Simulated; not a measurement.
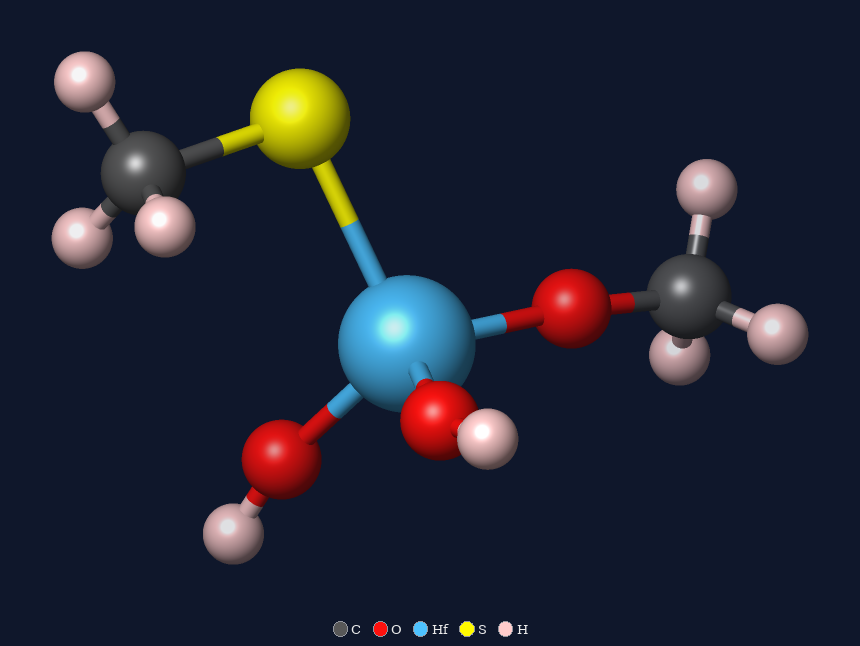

Starting geometry of the run.

The calculation was set up as follows.

```yaml
crystal:
  periodic: [false, false, false]
  atoms:
    - {symbol: C, position_ang: [-2.838078, 1.460438, 0.591001]}
    - {symbol: O, position_ang: [-1.676199, 0.790022, 0.232092]}
    - {symbol: Hf, position_ang: [-0.186674, -0.309407, -0.228291]}
    - {symbol: O, position_ang: [-0.226148, -2.042244, 0.611965]}
    - {symbol: O, position_ang: [0.001249, -0.533791, -2.135329]}
    - {symbol: S, position_ang: [1.776932, 0.911506, 0.613529]}
    - {symbol: C, position_ang: [3.062024, -0.310630, 0.175088]}
    - {symbol: H, position_ang: [-3.460075, 0.838750, 1.243685]}
    - {symbol: H, position_ang: [-2.591699, 2.382965, 1.126200]}
    - {symbol: H, position_ang: [-3.422023, 1.723122, -0.297477]}
    - {symbol: H, position_ang: [-0.387592, -2.948873, 0.847659]}
    - {symbol: H, position_ang: [-0.071322, -0.320483, -3.059476]}
    - {symbol: H, position_ang: [4.026150, 0.112194, 0.457294]}
    - {symbol: H, position_ang: [2.919284, -1.244419, 0.719221]}
    - {symbol: H, position_ang: [3.074180, -0.509150, -0.897169]}
basis:
  gaussian: {orbitals: def2-SVP}
hamiltonian: {xc: {name: BLYP}, dispersion: d3bj}
md: {timestep: 1 fs, n_steps: 30, ensemble: nvt_langevin, temperature: 500, initial_velocities: maxwell_boltzmann, friction: 0.01, seed: 391}
```

It was started with:

```sh
dft run in.yaml --threads 2 --pin off --events-out ev --progress --plain --max-ram 22528MiB --backend cpu
```

Output (its end):

```
mean field -20480.49590940 eV, -752.6443424919 hartree, gradient 1.7e-5 eV, S^2 0.000000; 0 other end points of the search recorded, 0 dependent functions left out
the calculation of the forces begins
reference -20480.49641679 eV, -752.6443611379 hartree; 36, 36 occupied and 124, 124 virtual orbitals, 1728 factors
1728 factors; their error is unknown
mean field -20480.49590940 eV, -752.6443424919 hartree, gradient 1.7e-5 eV, S^2 0.000000; 1 other end points of the search recorded, 0 dependent functions left out
the calculation of the forces begins
reference -20480.49641679 eV, -752.6443611379 hartree; 36, 36 occupied and 124, 124 virtual orbitals, 1728 factors
md step    30: t =    30.00 fs  T =   363.5 K  F+E_penalty+E_count = -20481.17993229 eV  E_kin = 0.704854 eV  (35 SCF iters, 3 dispersion substeps)
Total energy: -20481.18043968 eV, -752.6694985155 hartree
Atom 0 at    -2.961713     1.364914     0.701002 Å, force    -1.614287    -1.261172    -1.491888 eV/Å
Atom 1 at    -1.674519     0.934807     0.265116 Å, force    -0.360325    -0.463680    -0.138813 eV/Å
Atom 2 at    -0.217908    -0.335476    -0.244947 Å, force    -0.566411     0.261753    -0.335086 eV/Å
Atom 3 at    -0.235577    -2.061526     0.741208 Å, force    -0.105261     1.099918    -0.633630 eV/Å
Atom 4 at     0.036289    -0.527339    -2.239971 Å, force    -0.610366    -0.327022     0.235253 eV/Å
Atom 5 at     1.681221     0.940722     0.674893 Å, force     0.570267    -0.787818    -0.300462 eV/Å
Atom 6 at     3.071619    -0.293256     0.129574 Å, force    -0.605007    -0.218620     1.828980 eV/Å
Atom 7 at    -3.243618     0.940229     1.665096 Å, force     0.357131    -0.112648     0.952603 eV/Å
Atom 8 at    -3.085844     2.477013     0.764085 Å, force     0.263621    -0.347040    -0.309401 eV/Å
Atom 9 at    -3.896402     0.880573     0.057662 Å, force     2.057850     1.237188     0.631698 eV/Å
Atom 10 at    -0.176819    -3.009048     0.881997 Å, force     0.008073    -0.400389     0.086256 eV/Å
Atom 11 at    -0.313231    -0.787218    -3.134832 Å, force     0.447568     0.349445     1.087325 eV/Å
Atom 12 at     3.937623     0.060666     0.666356 Å, force     0.828228     0.638360     0.535145 eV/Å
Atom 13 at     2.994723    -1.354313     0.587121 Å, force    -0.487845     1.036290    -1.306804 eV/Å
Atom 14 at     3.302004    -0.095452    -0.910743 Å, force    -0.183236    -0.704565    -0.841176 eV/Å
Dipole moment:    -0.289109    -0.600614    -0.254243 e Å
```

Self-consistency was reached.

The calculation behind this (15 atoms in its input) took 2.1 min on 2 threads of AMD EPYC 7R13. The host was shared, so the time is rough. The program was a development build.
